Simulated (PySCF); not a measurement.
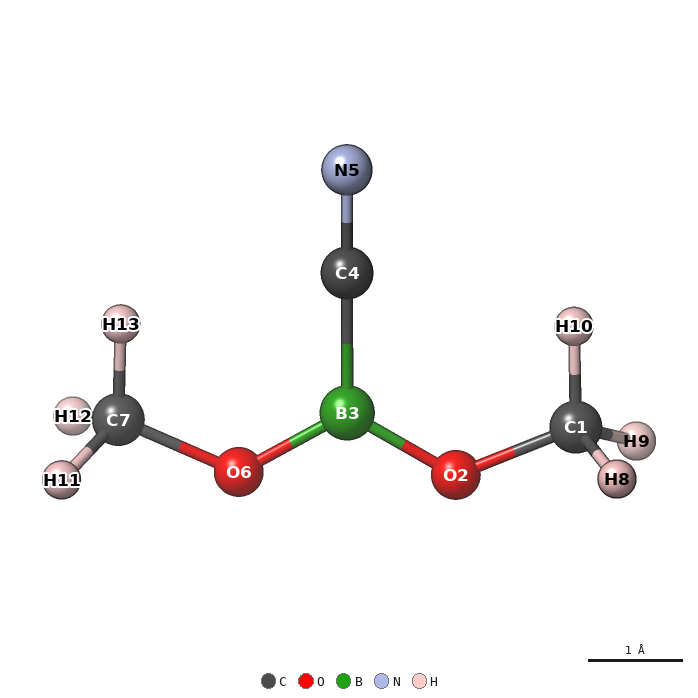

Orthographic view. Atoms fade into the background with distance from the viewer. The geometry was computed by an optimisation with PBE0-D3(BJ)/def2-SVP. No frequency run is at hand to confirm it as a minimum.

Give the geometry as a Z-matrix, atoms in numerical order, with these reference atoms: 2 to 1; 3 to 2, 1; 4 to 3, 2, 1; 5 to 4, 2, 3; 6 to 3, 2, 1; 7 to 6, 3, 2; 8 to 1, 2, 3; 9 to 1, 8, 2; 10 to 1, 9, 8; 11 to 7, 6, 3; 12 to 7, 11, 6; 13 to 7, 11, 12.

```
C  
O    1   1.404
B    2   1.342   1   125.5
C    3   1.572   2   120.5   1     2.4
N    4   1.159   2   152.9   3   180.0
O    3   1.342   2   119.0   1  -177.7
C    6   1.404   3   125.5   2   180.0
H    1   1.101   2   109.5   3   112.7
H    1   1.099   8   108.3   2  -118.7
H    1   1.102   9   108.9   8   118.1
H    7   1.100   6   109.0   3  -124.7
H    7   1.101  11   108.3   6   118.9
H    7   1.102  11   108.8  12   118.1
```

Cost: the PBE0-D3(BJ)/def2-SVP geometry optimisation behind this (13 atoms in its input) took 35 s on one thread of Arm Neoverse V1, with a peak memory of 0.47 GiB. The host was shared with other jobs.
